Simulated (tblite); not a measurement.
**GFN1-xTB run of C3H2F4 (2,3,3,3-tetrafluoropropene)**

Aim: the electronic atomisation energy of C3H2F4 (2,3,3,3-tetrafluoropropene) at GFN1-xTB, from 4 runs. 

The calculation is run with tblite 0.8.0.

16 further runs of the same task are left out: 16 set aside as unsound or not needed.

### 1 The molecule

The species is C3H2F4 (9 atoms), meant as a singlet with charge 0. As SMILES, `C=C(F)C(F)(F)F`. The shape is that of a PBE0-D4/def2-TZVP optimisation.

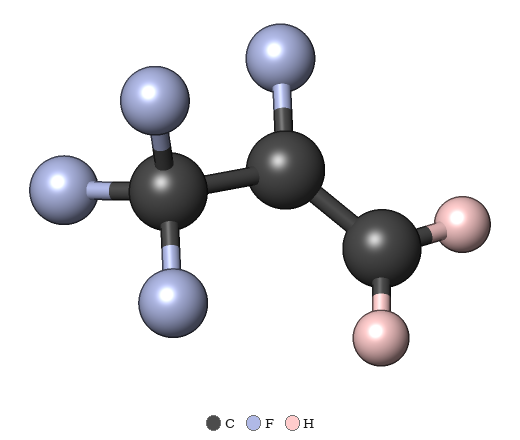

Viewed from a chosen angle; carbon dark grey, fluorine light blue, hydrogen pink.

### 2 Energy and gradient at GFN1-xTB

File xtb_job.py:

```python
# GFN1-xTB energy and gradient
import json
import numpy as np
from tblite.interface import Calculator

symbols = ["C", "C", "F", "C", "F", "F", "F", "H", "H"]
numbers = np.array([6, 6, 9, 6, 9, 9, 9, 1, 1])
positions = np.array([
    [0.141300, -0.942200, 1.073600],
    [-0.034700, -0.525700, -0.161700],
    [-0.225800, -1.353100, -1.186000],
    [-0.050500, 0.909300, -0.615200],
    [-1.218900, 1.216800, -1.184200],
    [0.143300, 1.739700, 0.407600],
    [0.905600, 1.134000, -1.519800],
    [0.136100, -1.999400, 1.302000],
    [0.292200, -0.225700, 1.866800],
]) / 0.52917721  # angstrom to bohr

calc = Calculator("GFN1-xTB", numbers, positions, charge=0, uhf=0)
calc.set("accuracy", 0.1)
calc.add("spin-polarization", 1.0)
result = calc.singlepoint()

print(f"E(total): {result.get('energy') * 2625.4996:.8f} kJ/mol")
eps = np.atleast_2d(result.get("orbital-energies")) * 27.211386
occ = np.atleast_2d(result.get("orbital-occupations"))
filled = occ.sum(axis=0) if eps.shape[0] == 1 else occ[0]
homo = np.nonzero(filled > 0.5)[0].max()
print("  MO   occupation   energy/eV")
for i in range(max(0, homo - 4), min(eps.shape[1], homo + 5)):
    print(f"{i + 1:4d} {filled[i]:10.4f} {eps[0, i]:12.4f}")
mu = result.get("dipole") * 2.541746
print(f"dipole: {np.linalg.norm(mu):.4f} D, components " + " ".join(f"{c:.4f}" for c in mu))
q = result.get("charges")
g = result.get("gradient")
print("atom     charge      dE/dx        dE/dy        dE/dz   (Eh/bohr)")
for i, s in enumerate(symbols):
    print(f"{s:<2}{i + 1:<3} {q[i]:9.4f} {g[i, 0]:12.7f} {g[i, 1]:12.7f} {g[i, 2]:12.7f}")
print(f"gradient norm {np.linalg.norm(g):.6f} Eh/bohr")
out = {k: np.asarray(result.get(k)).tolist() for k in ("energy", "gradient", "charges", "dipole", "orbital-energies", "orbital-occupations")}
out.update(symbols=symbols, positions=(positions * 0.529177210903).tolist())
json.dump(out, open("results.json", "w"))
```

Command:

```bash
python xtb_job.py
```

What it wrote:

```text
------------------------------------------------------------
  cycle        total energy    energy error   density error
------------------------------------------------------------
      1     -27.63982557729  -2.7777279E+01   4.4162153E-01
      2     -27.95887945723  -3.1905388E-01   2.3049935E-01
      3     -27.96220939196  -3.3299347E-03   1.1776842E-01
      4     -27.96326917670  -1.0597847E-03   2.0725025E-02
      5     -27.96433220871  -1.0630320E-03   1.8965769E-03
      6     -27.96434056466  -8.3559501E-06   8.5885519E-04
      7     -27.96434165090  -1.0862341E-06   1.7568529E-04
      8     -27.96434172221  -7.1313330E-08   8.8422918E-05
      9     -27.96434175744  -3.5236045E-08   2.4276932E-05
     10     -27.96434176032  -2.8726177E-09   1.0887062E-06
------------------------------------------------------------

 total:                                   0.015 sec
E(total): -73420.36810598 kJ/mol
  MO   occupation   energy/eV
  17     1.0000     -15.7840
  18     1.0000     -15.6668
  19     1.0000     -15.2795
  20     1.0000     -14.2277
  21     1.0000     -13.3654
  22     0.0000      -8.0634
  23     0.0000      -4.0244
  24     0.0000      -2.7494
  25     0.0000      -1.8555
dipole: 2.6274 D, components 0.3055 -1.2837 2.2720
atom     charge      dE/dx        dE/dy        dE/dz   (Eh/bohr)
C 1     -0.0941    0.0001364    0.0031784    0.0000886
C 2      0.2336    0.0001493    0.0004154    0.0006994
F 3     -0.2222   -0.0002403    0.0012082   -0.0018374
C 4      0.6390    0.0009952   -0.0009290    0.0062306
F 5     -0.2333    0.0006010   -0.0015136   -0.0005303
F 6     -0.2416   -0.0003409   -0.0011103   -0.0018687
F 7     -0.2332   -0.0009090   -0.0014926   -0.0002430
H 8      0.0780   -0.0003971   -0.0019823   -0.0020095
H 9      0.0736    0.0000054    0.0022257   -0.0005296
gradient norm 0.008979 Eh/bohr
```

Run time: 0.34 s. Hardware: 1 thread of Intel Xeon at 2.50GHz (Skylake/Cascade Lake), shared host.

### 3 The C atom: the energy at GFN1-xTB

File input.xyz:

```xyz
1
start geometry
C      0.000000     0.000000     0.000000
```

File script.py:

```python
import json
import numpy as np
from tblite.interface import Calculator
from tblite.interface import symbols_to_numbers

symbols = list(map(str, np.loadtxt("input.xyz", skiprows=2, usecols=0, dtype=str, ndmin=1)))
numbers = np.array(symbols_to_numbers(symbols))
positions = np.loadtxt("input.xyz", skiprows=2, usecols=(1, 2, 3), ndmin=2) / 0.52917721

tb = Calculator("GFN1-xTB", numbers, positions, charge=0, uhf=2)
tb.set("accuracy", 0.1)
tb.add("spin-polarization", 1.0)
result = tb.singlepoint()

print(f"total energy: {result.get('energy') * 27.211386:.8f} eV")
eps = np.atleast_2d(result.get("orbital-energies")) * 27.211386
occ = np.atleast_2d(result.get("orbital-occupations"))
filled = occ.sum(axis=0) if eps.shape[0] == 1 else occ[0]
homo = np.nonzero(filled > 0.5)[0].max()
print(f"HOMO {eps[0, homo]:.4f} eV")
if homo + 1 < eps.shape[1]:
    print(f"LUMO {eps[0, homo + 1]:.4f} eV, gap {eps[0, homo + 1] - eps[0, homo]:.4f} eV")
mu = result.get("dipole") * 2.541746
print(f"|mu|: {np.linalg.norm(mu):.4f} D, components " + " ".join(f"{c:.4f}" for c in mu))
q = result.get("charges")
print("Charges:", " ".join(f"{s}{i + 1}={c:+.4f}" for i, (s, c) in enumerate(zip(symbols, q))))
out = {k: np.asarray(result.get(k)).tolist() for k in ("energy", "gradient", "charges", "dipole", "orbital-energies", "orbital-occupations")}
out.update(symbols=symbols, positions=(positions * 0.529177210903).tolist())
json.dump(out, open("results.json", "w"))
```

Run the same way, it converges to -1.78467 Eh (log not shown).

### 4 The F atom: a single-point energy at GFN1-xTB

File calc.py:

```python
# GFN1-xTB single point with ASE
import json
import numpy as np
from ase import Atom, Atoms
from tblite.ase import TBLite
from ase.units import Hartree
from ase.units import Debye

molecule = Atoms([
    Atom("F", (0.000000, 0.000000, 0.000000)),
])
start = molecule.get_positions()

molecule.calc = TBLite(
    method="GFN1-xTB",
    charge=0,
    multiplicity=2,
    accuracy=0.1,
    spin_polarization=1.0,
    verbosity=0,
)
print(f"Energy: {molecule.get_potential_energy() / Hartree:.6f} Eh")
print(f"Dipole: {np.linalg.norm(molecule.get_dipole_moment()) / Debye:.4f} D")
print("Charges:", np.round(molecule.get_charges(), 4))
json.dump(dict(energy=molecule.get_potential_energy(), forces=molecule.get_forces().tolist(), dipole=molecule.get_dipole_moment().tolist(), charges=molecule.get_charges().tolist(),
               symbols=molecule.get_chemical_symbols(), start=start.tolist(), final=molecule.positions.tolist()), open("results.json", "w"))
```

Command:

```bash
python calc.py
```

What it wrote:

```text
Energy: -5.011907 Eh
Dipole: 0.0000 D
Charges: [0.]
```

Run time: 0.39 s. Hardware: 1 thread of Intel Xeon at 2.50GHz (Skylake/Cascade Lake), shared host.

### 5 The H atom: the energy at GFN1-xTB

File xtb_job.py:

```python
import json
import numpy as np
from tblite.interface import Calculator
from tblite.interface import symbols_to_numbers

geometry = """
H      0.000000     0.000000     0.000000
"""
lines = [l.split() for l in geometry.strip().splitlines()]
symbols = [l[0] for l in lines]
numbers = np.array(symbols_to_numbers(symbols))
positions = np.array([l[1:4] for l in lines], float) / 0.529177210903

tb = Calculator("GFN1-xTB", numbers, positions, charge=0, uhf=1)
tb.set("accuracy", 0.1)
tb.add("spin-polarization", 1.0)
sp = tb.singlepoint()

print(f"Total energy: {sp.get('energy') * 627.5095:.8f} kcal/mol")
eps = np.atleast_2d(sp.get("orbital-energies")) * 27.211386
occ = np.atleast_2d(sp.get("orbital-occupations"))
filled = occ.sum(axis=0) if eps.shape[0] == 1 else occ[0]
homo = np.nonzero(filled > 0.5)[0].max()
print(f"HOMO {eps[0, homo]:.4f} eV")
if homo + 1 < eps.shape[1]:
    print(f"LUMO {eps[0, homo + 1]:.4f} eV, gap {eps[0, homo + 1] - eps[0, homo]:.4f} eV")
mu = sp.get("dipole") * 2.541746
print(f"Dipole moment: {np.linalg.norm(mu):.4f} D, components " + " ".join(f"{c:.4f}" for c in mu))
q = sp.get("charges")
print("Charges:", " ".join(f"{s}{i + 1}={c:+.4f}" for i, (s, c) in enumerate(zip(symbols, q))))
out = {k: np.asarray(sp.get(k)).tolist() for k in ("energy", "gradient", "charges", "dipole", "orbital-energies", "orbital-occupations")}
out.update(symbols=symbols, positions=(positions * 0.529177210903).tolist())
json.dump(out, open("results.json", "w"))
```

Run the same way, it converges to -0.43724 Eh (log not shown).

### 6 Summary of results

At GFN1-xTB:

| quantity | value |
| --- | --- |
| molecule: total energy | -27.96434 Eh |
| molecule: dipole moment | 2.63 D |
| molecule: HOMO energy | -13.37 eV |
| molecule: LUMO energy | -8.06 eV |
| molecule: HOMO–LUMO gap | 5.30 eV |
| molecule: largest force on an atom | 0.328 eV/Å |
| C atom: total energy | -1.78467 Eh |
| C atom: dipole moment | 0.00 D |
| C atom: HOMO energy (as the program lists it) | -11.29 eV |
| C atom: largest force on an atom | 0.000 eV/Å |
| F atom: total energy | -5.01191 Eh |
| F atom: dipole moment | 0.00 D |
| F atom: largest force on an atom | 0.000 eV/Å |
| H atom: total energy | -0.43724 Eh |
| H atom: dipole moment | 0.00 D |
| H atom: HOMO energy (as the program lists it) | -12.87 eV |
| H atom: largest force on an atom | 0.000 eV/Å |
| electronic atomisation energy | 45.939 eV |

Taking the molecule apart into free atoms costs 45.94 eV (4432 kJ/mol), before zero-point energy and without spin-orbit coupling. The largest force (molecule) is 0.33 eV/Å: the shape isn't a stationary point for this species at this level. Tight-binding and semi-empirical models aren't fitted to free atoms, so this value can be far from the true one. Mulliken charges (molecule) run from -0.24 on F6 to +0.64 on C4.
